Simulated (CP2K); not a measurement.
Consider propanoic acid at its PBE geometry (Å).

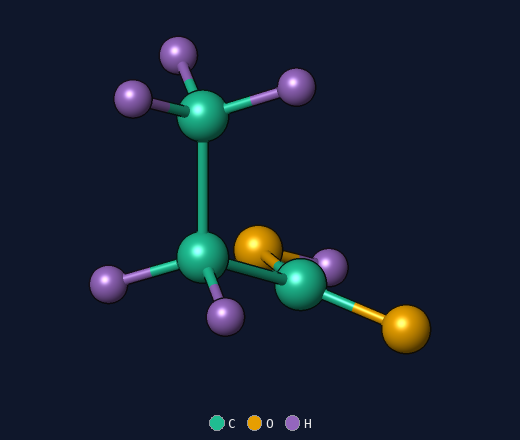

The molecule (carbon teal, oxygen orange, hydrogen purple).

```xyz
11

C    -1.2876    0.4571    0.1788
C    -0.2418   -0.3431   -0.6183
C     1.0407   -0.5021    0.1605
O     1.8172    0.6354    0.0956
O     1.3742   -1.4854    0.8024
H    -1.5127   -0.0359    1.1336
H    -2.2211    0.5338   -0.3931
H    -0.9306    1.4730    0.3897
H    -0.0226    0.1669   -1.5661
H    -0.6147   -1.3498   -0.8396
H     2.5990    0.4501    0.6566
```

Method: CP2K XAS_TDP, all-electron GAPW, PBEh(45%), aug-cc-pVDZ, TDA, GW2X-corrected core level, no relativity.

Question: Where do the C K-edge lines lie, and how strong are they?

Leading lines: C1 290.49 eV, C2 291.30 eV and C3 290.22 eV. The leading line of an atom is its first one with 35 % of the strongest within 2.5 eV of its lowest line over the strength cut. Core ionisation energies at this level: C2 292.73, C3 296.69 and C1 292.45 eV.

The first six lines of each atom with a strength over 0.0015:

```
                      atom  energy (eV)  states  strength, one atom  above the computed threshold
  C1 (bonded to C and 3 H)       290.49       1              0.0182                              
                                 291.12       1              0.0162                              
                                 291.19       1              0.0182                              
                                 291.42       1              0.0039                              
                                 291.98       1              0.0047                              
                                 292.23       1              0.0059                              
C2 (bonded to 2 C and 2 H)       289.79       1              0.0017                              
                                 290.78       1              0.0053                              
                                 291.30       1              0.0229                              
                                 291.58       1              0.0075                              
                                 291.77       1              0.0020                              
                                 292.39       1              0.0054                              
  C3 (bonded to C and 2 O)       290.22       1              0.0762                              
                                 294.73       1              0.0024                              
                                 296.48       1              0.0028                              
                                 296.69       1              0.0130                              
                                 296.91       1              0.0024                           yes
                                 297.02       1              0.0028                           yes
```

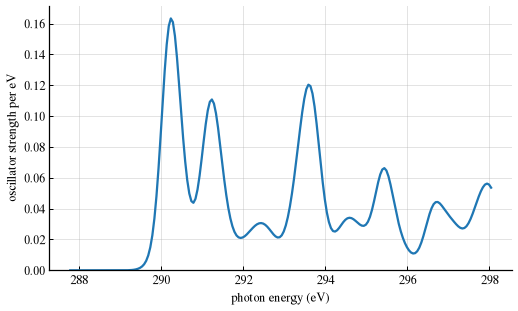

All atoms added, broadened by 0.5 eV.

Lines are vertical, at one geometry, with no vibrational structure. GW2X ionisation energies and lines can be off by 1 to 2 eV either way, and a good line position may hide errors that cancel. These values hold no scalar relativity, about 0.1 eV for C 1s. Rydberg lines, and the discretised continuum above threshold, depend on the basis and the box.

Cost of the run (CP2K, core-level spectrum, PBEh(45%), all-electron, C3H6O2, 11 atoms, basis aug-cc-pVDZ): 23 s of wall time on 2 threads of Arm Neoverse V2, shared host.

[Banner, clock and machine lines of the logs are left out without a mark of their own.]

[Logs are printed without paths, hosts, clocks, repeated set-up lines and the standing remarks that a program may print on its own settings, such as how far it seeks lower states.]

[Hosts, paths, dates, database ids (printed as entryN), source tags and the programs' standing remarks are cut or masked in the printed files.]
